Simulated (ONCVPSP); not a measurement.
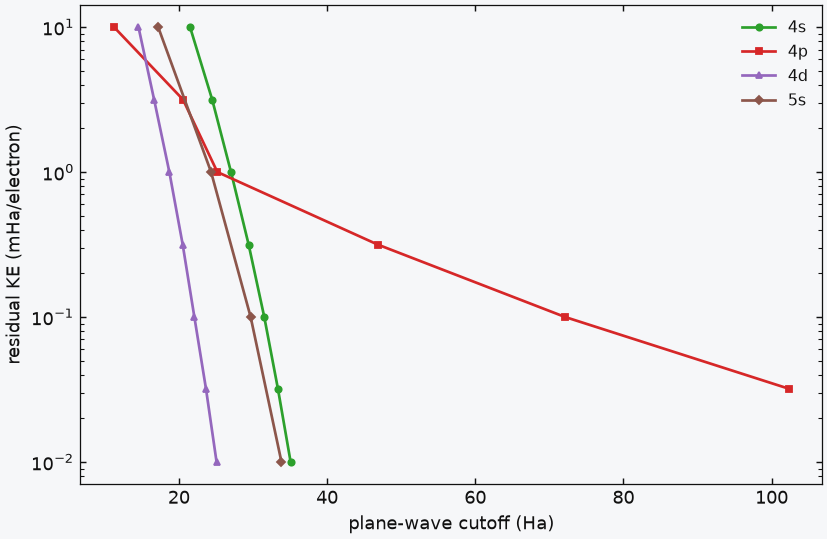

Residual kinetic energy of the pseudo-waves (the first of each channel, and further valence shells) beyond the plane-wave cutoff, as the generator prints it.

```
Element                 : Tc (Z = 43)
Generator               : ONCVPSP 4.0.1
Type                    : optimised norm-conserving Vanderbilt (ONCV)
Functional              : LDA (Perdew-Zunger)
Relativity              : scalar-relativistic
Frozen core             : [Ar] 3d10
Valence charge          : 15
Reference configuration : 4s2 4p6 4d5 5s1 (charge +1)
Partial waves           : 4s+5s: rc 1.40 bohr, ncon 3, nbas 7, qcut 8.7 1/bohr, 2 projectors; 4p: rc 1.25 bohr, ncon 3, nbas 6, qcut 7.2 1/bohr, 2 projectors, debl 1.1 Ha; 4d: rc 2.30 bohr, ncon 4, nbas 9, qcut 8 1/bohr, 2 projectors, debl 2.1 Ha
Local potential         : polynomial inside 1.15 bohr (lpopt 3, dvloc0 0 Ha)
Core correction         : none
```

In the p channel the program set the typed energies aside and used -1.949, 0.250 Ha.

Read the cutoffs for an error of 1 mHa per electron.

Answer. 4s: 27 Ha; 4p: 25 Ha; 5s: 24 Ha; 4d: 19 Ha.

Which cutoffs does the potential need for its occupied states?

Answer. 27 Ha for 1 mHa and 72 Ha for 0.1 mHa per electron. The first is set by 4s.

The ONCVPSP run behind this needed 4.8 s (wall time) on one thread (processor not recorded).
